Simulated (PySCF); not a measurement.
**Excited-state calculation of C₅H₇NOSi**

C₅H₇NOSi, SMILES [SiH3]Oc1ccccn1, computed with TDDFT PBE0/def2-SVPD, vertical, IEF-PCM cyclohexane (non-equilibrium linear response), core orbitals frozen in the response (PySCF 2.14.0).

The geometry comes from this level: PBE0-D3(BJ)/def2-SVP. It belongs to a series of runs on one base structure; here: solvent cyclohexane.

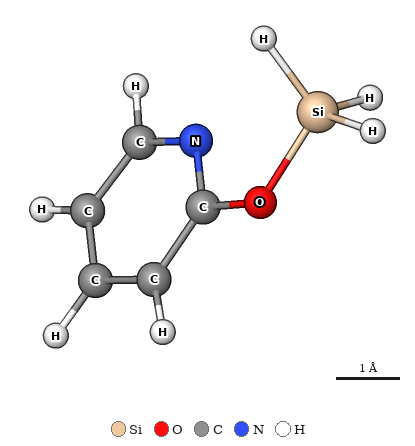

The structure (ball-and-stick view, seen at a tilt). Bond lengths as drawn: C–C 1.39 to 1.40 Å, C–H 1.09 to 1.10 Å, C–N 1.33 Å, C–O 1.34 Å, H–Si 1.49 Å and O–Si 1.71 Å.

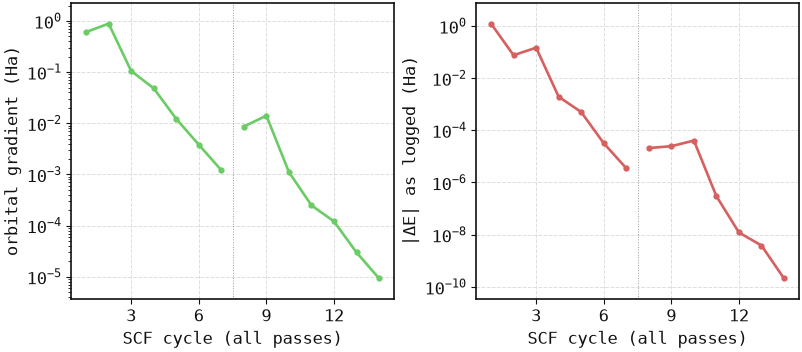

Convergence of the self-consistent field: orbital gradient and size of the energy change against the SCF cycle. The dotted line marks the change from a coarse to the final integration grid. The first 7 cycles use a coarse grid, the final grid takes over at cycle 8, and the field converges after 14 cycles in all.

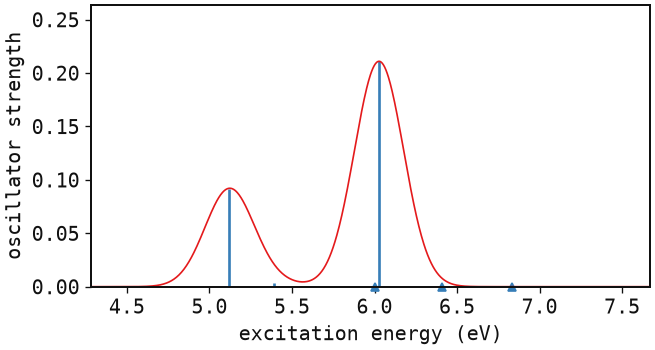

Computed excitations as sticks (degenerate states added up, dark ones marked on the axis), with a Gaussian envelope of 0.35 eV full width at half maximum, scaled to the tallest. Of the 6 states the lowest lies at 5.12 eV (f = 0.092); the strongest line is at 6.03 eV, or 206 nm (f = 0.211).

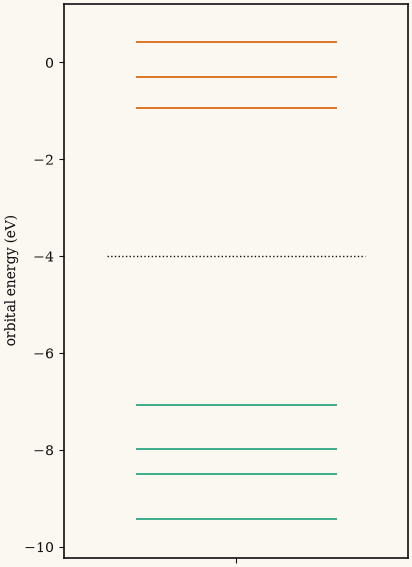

Orbital energies near the frontier; the dotted line parts filled from empty levels, and levels within 0.02 eV of each other stand side by side. Highest filled −7.07 eV, lowest empty −0.94 eV, 6.13 eV apart.

The input and output of the run follow.

Input file:
```
{"job": {"kind": "uv", "xc": "PBE0", "basis": "def2-SVPD", "solvent": "cyclohexane", "nstates": 6, "ntriplets": 0}, "charge": 0, "multiplicity": 1}
Si    -2.273522     0.502091    -0.278671
O     -0.951872    -0.426032    -0.843900
C      0.259331    -0.140667    -0.359543
C      1.380746    -0.864077    -0.791874
C      2.610978    -0.520488    -0.252590
C      2.690496     0.514537     0.685430
C      1.514306     1.163548     1.040580
N      0.326994     0.840615     0.528300
H     -3.408420    -0.101499    -1.031201
H     -2.491859     0.321224     1.181555
H     -2.137885     1.936883    -0.647559
H      1.260765    -1.661508    -1.525767
H      3.511334    -1.057701    -0.561115
H      3.643066     0.809239     1.128201
H      1.521834     1.980876     1.769625
```

The first line tells a small driver script what to run in PySCF; the rest is the geometry in Å.

What the program printed:
```
coarse grid: 13544 points
cycle   1  E = -613.2846093221  dE =  1.227e+00  |g| = 6.063e-01  |ddm| = 8.539e+00
cycle   2  E = -613.2091661672  dE =  7.544e-02  |g| = 8.862e-01  |ddm| = 2.197e+00
cycle   3  E = -613.3558642212  dE = -1.467e-01  |g| = 1.051e-01  |ddm| = 1.140e+00
cycle   4  E = -613.3578020925  dE = -1.938e-03  |g| = 4.830e-02  |ddm| = 2.572e-01
cycle   5  E = -613.3583039694  dE = -5.019e-04  |g| = 1.220e-02  |ddm| = 9.428e-02
cycle   6  E = -613.3583360562  dE = -3.209e-05  |g| = 3.817e-03  |ddm| = 3.843e-02
cycle   7  E = -613.3583395761  dE = -3.520e-06  |g| = 1.208e-03  |ddm| = 1.181e-02
final grid: 127776 points
cycle   8  E = -613.4423284667  dE = -2.092e-05  |g| = 8.646e-03  |ddm| = 1.568e-01
cycle   9  E = -613.4423038715  dE =  2.460e-05  |g| = 1.408e-02  |ddm| = 3.508e-02
cycle  10  E = -613.4423443697  dE = -4.050e-05  |g| = 1.110e-03  |ddm| = 1.950e-02
cycle  11  E = -613.4423446680  dE = -2.983e-07  |g| = 2.487e-04  |ddm| = 2.821e-03
cycle  12  E = -613.4423446801  dE = -1.212e-08  |g| = 1.205e-04  |ddm| = 8.863e-04
cycle  13  E = -613.4423446840  dE = -3.839e-09  |g| = 2.984e-05  |ddm| = 3.165e-04
cycle  14  E = -613.4423446842  dE = -2.090e-10  |g| = 9.250e-06  |ddm| = 9.668e-05
converged SCF energy = -613.4423446842

Static polarisability (au): isotropic 106.593, principal 70.077 108.999 140.702

Singlet excitations
state   eV       nm        f      main configurations
  1   5.1214    242.1   0.09165   H->L 0.90
  2   5.3884    230.1   0.00350   H-1->L 0.98
  3   6.0019    206.6   0.00047   H-1->L+1 0.98
  4   6.0276    205.7   0.21101   H->L+1 0.86, H-2->L 0.11
  5   6.4095    193.4   0.00001   H->L+2 0.97
  6   6.8324    181.5   0.00000   H->L+3 0.86, H->L+4 0.10
```

Results in brief:

```csv
quantity,value
outcome,converged
total energy,−613.442345 hartree
HOMO,−7.07 eV
LUMO,−0.94 eV
dipole moment,2.08 D
mean polarisability,106.59 a.u.
lowest excitation,5.12 eV
hardware,"1 CPU thread, shared host"
wall time,51 s
peak memory,1 GiB
```
